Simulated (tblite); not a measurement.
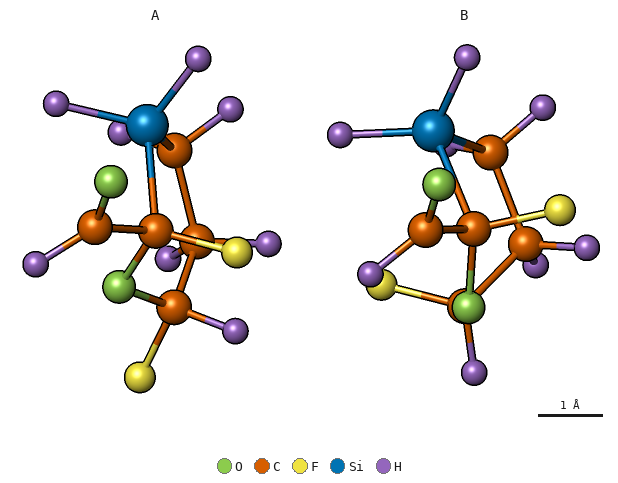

Two geometries of C5H8F2O2Si, drawn at one scale. One is the start of a relaxation, the other its converged end. The picture is a ball-and-stick view, seen from a free direction.

Method: GFN2-xTB geometry optimisation, gas phase in tblite 0.8.0. 

Q: Which geometry has the lower energy?

A: Structure B is the relaxed one. An F atom moves most after the best rigid fit: 1.80 Å. Largest moves by element: F 1.80 Å, H 1.55 Å, O 0.76 Å, Si 0.41 Å, C 0.36 Å. Among the contacts that change: C–C 1.452 → 1.526 Å, C–Si 1.887 → 1.958 Å, C–Si 1.843 → 1.908 Å, C–O 1.256 → 1.199 Å. Bond angles that change, for instance: O–C–Si 100.8° → 115.1°, F–C–Si 113.6° → 103.1°, C–Si–H 112.5° → 103.5°. Among other motions, torsion angles change about C–O by about 115°, C–C by about 95°, C–O by about 50°. The energy falls by 24.5 kcal/mol in 167 geometry steps. Cost: 1.6 s on 1 thread of Arm Neoverse V1 (shared host).
